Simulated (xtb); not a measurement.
## Frequency calculation, with input and output: CH4AlBr2S (charge −1)

- system: CH4AlBr2S, charge −1, SMILES C[S][AlH-]([Br])[Br]
- method: GFN2-xTB (xtb 6.7.1)

The geometry was optimised with GFN2-xTB.

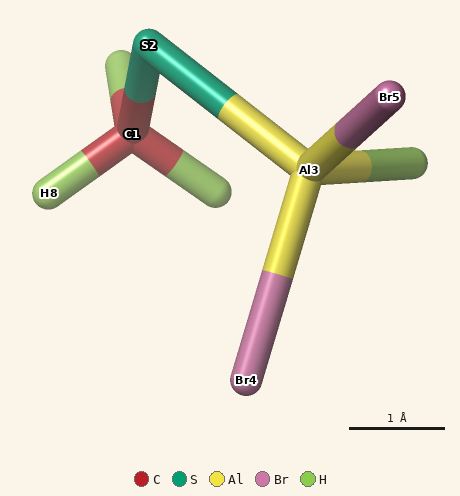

The structure (stick view, seen at a tilt; atoms are numbered from 1 in the order of the input). Sticks mark near contacts.

### Input (start.xyz)
```
9

C      0.35456300    -1.50766400    -0.28472700
S      1.49231100    -0.10377600    -0.05860200
Al    -0.19455500     1.36679500     0.33571900
Br    -1.69359800     1.40443500    -1.43325700
Br     0.61173200     3.45280100     0.87602400
H      0.76781300    -2.36293100     0.24473900
H     -0.62992200    -1.27166300     0.12382600
H      0.26964300    -1.73616200    -1.34488300
H     -0.97798600     0.75817500     1.54116000
```

### File detailed.inp
```
$hess
   sccacc=0.05
$end
```

Hardware: 1 thread of Intel Xeon @ 2.50GHz (Skylake/Cascade Lake), 189 GiB of memory available, shared host.

Run as:
```bash
xtb start.xyz -I detailed.inp --chrg -1 --gfn 2 --hess > start.out 2> xtb.err
```

### What the program printed
```
* xtb version 6.7.1
   ID    Z sym.   atoms
    1    6 C      1
    2   16 S      2
    3   13 Al     3
    4   35 Br     4, 5
    5    1 H      6-9

           -------------------------------------------------
          |                Calculation Setup                |
           -------------------------------------------------

          program call               : xtb start.xyz -I detailed.inp --chrg -1 --gfn 2 --hess
          coordinate file            : start.xyz
          omp threads                :                     1

           -------------------------------------------------
          |                 G F N 2 - x T B                 |
           -------------------------------------------------

      * Hamiltonian:
        H0-scaling (s, p, d)           1.850000    2.230000    2.230000
        zeta-weighting                 0.500000
      * Dispersion:
        s8                             2.700000
        a1                             0.520000
        a2                             5.000000
        s9                             5.000000
      * Repulsion:
        kExp                           1.500000    1.000000
        rExp                           1.000000
      * Coulomb:
        alpha                          2.000000
        third order                    shell-resolved
        anisotropic                    true
        a3                             3.000000
        a5                             4.000000
        cn-shift                       1.200000
        cn-exp                         4.000000
        max-rad                        5.000000

          ...................................................
          :                      SETUP                      :
          :.................................................:
          :  # basis functions                  48          :
          :  # atomic orbitals                  44          :
          :  # shells                           18          :
          :  # electrons                        32          :
          :  max. iterations                   250          :
          :  Hamiltonian                  GFN2-xTB          :
          :  restarted?                      false          :
          :  GBSA solvation                  false          :
          :  PC potential                    false          :
          :  electronic temp.          300.0000000     K    :
          :  accuracy                    1.0000000          :
          :  -> integral cutoff          0.2500000E+02      :
          :  -> integral neglect         0.1000000E-07      :
          :  -> SCF convergence          0.1000000E-05 Eh   :
          :  -> wf. convergence          0.1000000E-03 e    :
          :  Broyden damping             0.4000000          :
          :  net charge                         -1          :
          :  unpaired electrons                  0          :
          ...................................................

 iter      E             dE          RMSdq      gap      omega  full diag
   1    -17.0964510 -0.170965E+02  0.952E+00    5.51       0.0  T
   2    -17.1848556 -0.884046E-01  0.616E+00    4.81       1.0  T
   3    -17.2011664 -0.163108E-01  0.379E+00    4.79       1.0  T
   4    -17.2037741 -0.260771E-02  0.209E+00    4.62       1.0  T
   5    -17.2051131 -0.133898E-02  0.927E-01    4.63       1.0  T
   6    -17.2057163 -0.603249E-03  0.639E-01    4.64       1.0  T
   7    -17.2058708 -0.154535E-03  0.439E-01    4.64       1.0  T
   8    -17.2058166  0.541873E-04  0.218E-01    4.65       1.0  T
   9    -17.2060625 -0.245870E-03  0.193E-01    4.64       1.0  T
  10    -17.2060927 -0.301648E-04  0.861E-02    4.64       1.0  T
  11    -17.2061139 -0.212512E-04  0.206E-02    4.64       1.6  T
  12    -17.2061130  0.941724E-06  0.164E-02    4.64       2.0  T
  13    -17.2061141 -0.109374E-05  0.425E-03    4.64       7.8  T
  14    -17.2061141  0.135926E-07  0.333E-03    4.64      10.0  T
  15    -17.2061141 -0.222953E-07  0.139E-03    4.64      23.9  T
  16    -17.2061141 -0.218068E-08  0.500E-04    4.64      66.7  T
  17    -17.2061141 -0.640330E-09  0.199E-04    4.64     167.7  T

   *** convergence criteria satisfied after 17 iterations ***

         #    Occupation            Energy/Eh            Energy/eV
      -------------------------------------------------------------
         1        2.0000           -0.6961229             -18.9425
       ...           ...                  ...                  ...
        10        2.0000           -0.2806912              -7.6380
        11        2.0000           -0.2771937              -7.5428
        12        2.0000           -0.2763345              -7.5194
        13        2.0000           -0.2742065              -7.4615
        14        2.0000           -0.2703819              -7.3575
        15        2.0000           -0.2454853              -6.6800
        16        2.0000           -0.2325583              -6.3282 (HOMO)
        17                         -0.0621020              -1.6899 (LUMO)
        18                          0.0012352               0.0336
        19                          0.0250724               0.6823
        20                          0.0325973               0.8870
        21                          0.0779965               2.1224
       ...                                ...                  ...
        44                          1.9011823              51.7338
      -------------------------------------------------------------
                  HL-Gap            0.1704563 Eh            4.6384 eV
             Fermi-level           -0.1473302 Eh           -4.0091 eV

 SCC (total)                   0 d,  0 h,  0 min,  0.029 sec
 SCC setup                      ...        0 min,  0.000 sec (  0.643%)
 Dispersion                     ...        0 min,  0.000 sec (  0.239%)
 classical contributions        ...        0 min,  0.000 sec (  0.147%)
 integral evaluation            ...        0 min,  0.004 sec ( 13.881%)
 iterations                     ...        0 min,  0.016 sec ( 56.856%)
 molecular gradient             ...        0 min,  0.008 sec ( 27.339%)
 printout                       ...        0 min,  0.000 sec (  0.780%)

         :::::::::::::::::::::::::::::::::::::::::::::::::::::
         ::                     SUMMARY                     ::
         :::::::::::::::::::::::::::::::::::::::::::::::::::::
         :: total energy             -17.119528831368 Eh    ::
         :: gradient norm              0.000137285772 Eh/a0 ::
         :: HOMO-LUMO gap              4.638350956226 eV    ::
         ::.................................................::
         :: SCC energy               -17.206103388870 Eh    ::
         :: -> isotropic ES            0.143393301917 Eh    ::
         :: -> anisotropic ES         -0.013474705952 Eh    ::
         :: -> anisotropic XC         -0.021555627529 Eh    ::
         :: -> dispersion             -0.009767025358 Eh    ::
         :: repulsion energy           0.086574557502 Eh    ::
         :: add. restraining           0.000000000000 Eh    ::
         :: total charge              -1.000000000000 e     ::
         :::::::::::::::::::::::::::::::::::::::::::::::::::::

           -------------------------------------------------
          |                Numerical Hessian                |
           -------------------------------------------------
step length          :   0.00500
SCC accuracy         :   0.05000
Hessian scale factor :   1.00000
frozen atoms in %    :   0.00000    0
RMS gradient         :   0.00014
estimated CPU  time      0.02 min

writing file <hessian>.

 projected vibrational frequencies (cm⁻¹)
eigval :       -0.00    -0.00     0.00     0.00     0.00     0.00
eigval :       59.21    77.59    79.23   125.87   145.27   153.62
eigval :      309.01   433.72   443.63   628.27   628.90   719.08
eigval :      945.14   954.06  1326.89  1460.44  1476.69  1671.04
eigval :     2942.29  3002.97  3010.42
           -------------------------------------------------
          |                Property Printout                |
           -------------------------------------------------

    * Orbital Energies and Occupations

         #    Occupation            Energy/Eh            Energy/eV
      -------------------------------------------------------------
         1        2.0000           -0.6961229             -18.9425
       ...           ...                  ...                  ...
         4        2.0000           -0.4852755             -13.2050
         5        2.0000           -0.3903618             -10.6223
         6        2.0000           -0.3840579             -10.4507
         7        2.0000           -0.3603878              -9.8067
         8        2.0000           -0.3402546              -9.2588
         9        2.0000           -0.2837640              -7.7216
        10        2.0000           -0.2806909              -7.6380
        11        2.0000           -0.2771936              -7.5428
        12        2.0000           -0.2763344              -7.5194
        13        2.0000           -0.2742065              -7.4615
        14        2.0000           -0.2703818              -7.3575
        15        2.0000           -0.2454853              -6.6800
        16        2.0000           -0.2325582              -6.3282 (HOMO)
        17                         -0.0621019              -1.6899 (LUMO)
        18                          0.0012363               0.0336
        19                          0.0250729               0.6823
        20                          0.0325980               0.8870
        21                          0.0779973               2.1224
        22                          0.0887132               2.4140
        23                          0.0976150               2.6562
        24                          0.1404231               3.8211
        25                          0.1487816               4.0486
        26                          0.1594539               4.3390
        27                          0.1680119               4.5718
       ...                                ...                  ...
        44                          1.9011834              51.7338
      -------------------------------------------------------------
                  HL-Gap            0.1704564 Eh            4.6384 eV
             Fermi-level           -0.1473300 Eh           -4.0091 eV

     #   Z          covCN         q      C6AA      α(0)
     1   6 C        3.760     0.003    20.582     6.468
     2  16 S        1.803    -0.479   162.520    21.457
     3  13 Al       3.310     0.419    92.264    19.573
     4  35 Br       0.793    -0.373   195.216    22.526
     5  35 Br       0.794    -0.366   195.016    22.515
     6   1 H        0.925     0.014     2.827     2.629
     7   1 H        0.924     0.027     2.631     2.537
     8   1 H        0.925     0.022     2.703     2.571
     9   1 H        0.878    -0.265    17.435     6.537

 Mol. C6AA /au·bohr⁶  :       4046.399565
 Mol. C8AA /au·bohr⁸  :     210359.633915
 Mol. α(0) /au        :        106.813473

Wiberg/Mayer (AO) data.
largest (>0.10) Wiberg bond orders for each atom

 ---------------------------------------------------------------------------
     #   Z sym  total        # sym  WBO       # sym  WBO       # sym  WBO
 ---------------------------------------------------------------------------
     1   6 C    3.993 --     2 S    0.996     8 H    0.989     6 H    0.989
                             7 H    0.970
     2  16 S    1.963 --     1 C    0.996     3 Al   0.855
     3  13 Al   3.760 --     5 Br   1.016     4 Br   0.999     2 S    0.855
                             9 H    0.825
     4  35 Br   1.090 --     3 Al   0.999
     5  35 Br   1.105 --     3 Al   1.016
     6   1 H    1.000 --     1 C    0.989
     7   1 H    0.999 --     1 C    0.970
     8   1 H    0.999 --     1 C    0.989
     9   1 H    0.930 --     3 Al   0.825
 ---------------------------------------------------------------------------

Topologies differ in total number of bonds
Writing topology from bond orders to xtbtopo.mol
Molecule has no symmetry elements
It seems to be the C1 point group

molecular dipole:
                 x           y           z       tot (Debye)
 q only:       -0.242      -2.793      -0.095
   full:       -0.111      -4.072       0.442      10.414
molecular quadrupole (traceless):
                xx          xy          yy          xz          yz          zz
 q only:        1.597       1.384      -8.015      -3.726      -2.344       6.418
  q+dip:        3.275      -0.315     -15.745     -11.727      -4.490      12.471
   full:        3.573      -0.906     -14.118     -10.773      -3.256      10.546

           -------------------------------------------------
          |               Frequency Printout                |
           -------------------------------------------------
 projected vibrational frequencies (cm⁻¹)
eigval :       -0.00    -0.00     0.00     0.00     0.00     0.00
eigval :       59.21    77.59    79.23   125.87   145.27   153.62
eigval :      309.01   433.72   443.63   628.27   628.90   719.08
eigval :      945.14   954.06  1326.89  1460.44  1476.69  1671.04
eigval :     2942.29  3002.97  3010.42
 reduced masses (amu)
   1: 54.34   2: 69.61   3: 64.79   4: 71.76   5: 46.52   6: 52.49   7: 22.22   8: 37.34
   9: 63.10  10:  7.60  11: 37.92  12: 27.47  13: 42.43  14: 32.21  15: 31.94  16:  3.73
  17:  3.78  18: 16.58  19:  3.07  20:  3.05  21:  2.45  22:  1.67  23:  1.65  24:  1.80
  25:  1.73  26:  1.86  27:  1.57
 IR intensities (km·mol⁻¹)
   1:  0.64   2:  4.05   3:  3.27   4:  2.86   5:  0.56   6:  1.86   7:  2.13   8:  3.17
   9:  2.80  10:  1.61  11: 13.20  12:  2.16  13: 25.29  14: 53.41  15: 43.28  16:346.18
  17:339.59  18: 40.65  19:  0.89  20:  3.55  21:  9.97  22:  4.73  23:  4.27  24:239.64
  25: 15.53  26: 19.20  27: 28.45
 Raman intensities (Ä⁴*amu⁻¹)
   1:  0.00   2:  0.00   3:  0.00   4:  0.00   5:  0.00   6:  0.00   7:  0.00   8:  0.00
   9:  0.00  10:  0.00  11:  0.00  12:  0.00  13:  0.00  14:  0.00  15:  0.00  16:  0.00
  17:  0.00  18:  0.00  19:  0.00  20:  0.00  21:  0.00  22:  0.00  23:  0.00  24:  0.00
  25:  0.00  26:  0.00  27:  0.00
 output can be read by thermo (or use thermo option).
 writing <g98.out> molden fake output.
 recommended (thermochemical) frequency scaling factor: 1.0
           -------------------------------------------------
          |             Thermodynamic Functions             |
           -------------------------------------------------

c1  symmetry found (for desy threshold:  0.10E+00) used in thermo

          ...................................................
          :                      SETUP                      :
          :.................................................:
          :  # frequencies                          21      :
          :  # imaginary freq.                       0      :
          :  linear?                             false      :
          :  only rotor calc.                    false      :
          :  symmetry                               c1      :
          :  rotational number                       1      :
          :  scaling factor                  1.0000000      :
          :  rotor cutoff                   50.0000000 cm⁻¹ :
          :  imag. cutoff                  -20.0000000 cm⁻¹ :
          :.................................................:

    mode    ω/cm⁻¹     T·S(HO)/kcal·mol⁻¹    T·S(FR)/kcal·mol⁻¹   T·S(vib)
   ------------------------------------------------------------------------
       1     59.21    -1.33675 ( 66.28%)    -1.00637 ( 33.72%)    -1.22536
       2     77.59    -1.17800 ( 85.29%)    -0.92630 ( 14.71%)    -1.14097
       3     79.23    -1.16575 ( 86.31%)    -0.92011 ( 13.69%)    -1.13212
       4    125.87    -0.89690 ( 97.57%)    -0.78300 (  2.43%)    -0.89414
       5    145.27    -0.81492 ( 98.62%)    -0.74053 (  1.38%)    -0.81389
       6    153.62    -0.78322 ( 98.89%)    -0.72399 (  1.11%)    -0.78256
   ------------------------------------------------------------------------

   temp. (K)  partition function   enthalpy   heat capacity  entropy
                                   cal/mol     cal/K/mol   cal/K/mol   J/K/mol
 298.15  VIB   657.                 3645.073     19.364     24.495
         ROT  0.133E+07              888.752      2.981     30.998
         INT  0.872E+09             4533.825     22.345     55.493
         TR   0.348E+28             1481.254      4.968     42.244
         TOT                        6015.0791    27.3129    97.7369   408.9312

       T/K    H(0)-H(T)+PV         H(T)/Eh          T*S/Eh         G(T)/Eh
   ------------------------------------------------------------------------
    298.15    0.958564E-02    0.565007E-01    0.464380E-01    0.100627E-01
   ------------------------------------------------------------------------

         :::::::::::::::::::::::::::::::::::::::::::::::::::::
         ::                  THERMODYNAMIC                  ::
         :::::::::::::::::::::::::::::::::::::::::::::::::::::
         :: total free energy         -17.109466123556 Eh   ::
         ::.................................................::
         :: total energy              -17.119528831529 Eh   ::
         :: zero point energy           0.046915029435 Eh   ::
         :: G(RRHO) w/o ZPVE           -0.036852321462 Eh   ::
         :: G(RRHO) contrib.            0.010062707972 Eh   ::
         :::::::::::::::::::::::::::::::::::::::::::::::::::::

           -------------------------------------------------
          | TOTAL ENERGY              -17.119528831529 Eh   |
          | TOTAL ENTHALPY            -17.063028163330 Eh   |
          | TOTAL FREE ENERGY         -17.109466123556 Eh   |
          | GRADIENT NORM               0.000137373250 Eh/α |
          | HOMO-LUMO GAP               4.638354185847 eV   |
           -------------------------------------------------

------------------------------------------------------------------------
------------------------------------------------------------------------
 total:
 *  cpu-time:     0 d,  0 h,  0 min,  1.284 sec
 * ratio c/w:     1.000 speedup
 SCF:
 *  cpu-time:     0 d,  0 h,  0 min,  0.029 sec
 * ratio c/w:     1.000 speedup
 analytical hessian:
 *  cpu-time:     0 d,  0 h,  0 min,  1.228 sec
 * ratio c/w:     1.000 speedup
```

### Standard error
```
normal termination of xtb
```

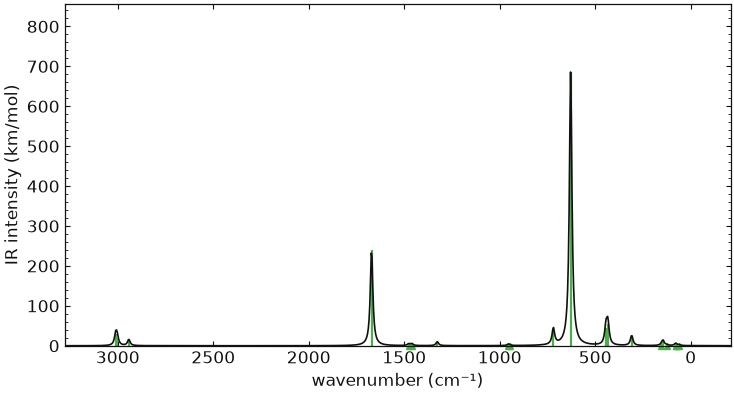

Harmonic infrared spectrum, unscaled: sticks (degenerate modes added up, dark ones marked on the axis) with a Lorentzian envelope of 16 cm⁻¹ full width, scaled to the tallest stick. 21 modes from 59 to 3010 cm⁻¹, none imaginary. The strongest line is at 629 cm⁻¹ (686 km/mol).

### Results in brief

| quantity | value |
| --- | --- |
| outcome | converged |
| electrons treated | 32 |
| total energy | −17.119529 hartree |
| dispersion energy | −0.009767 hartree |
| basis functions | 48 |
| HOMO | −6.33 eV |
| LUMO | −1.69 eV |
| zero-point energy | 0.046915 hartree |
| wavenumbers, lowest and highest | 59 and 3010 cm⁻¹ |
| wall time | 1.4 s |
| peak memory | 0.071 GiB |

### Notes

Settings chosen away from the usual ones: method = gfn2-xtb; task = frequencies; x = {"hess_scc_accuracy": 0.05}; geo = {"prev": "A"}.
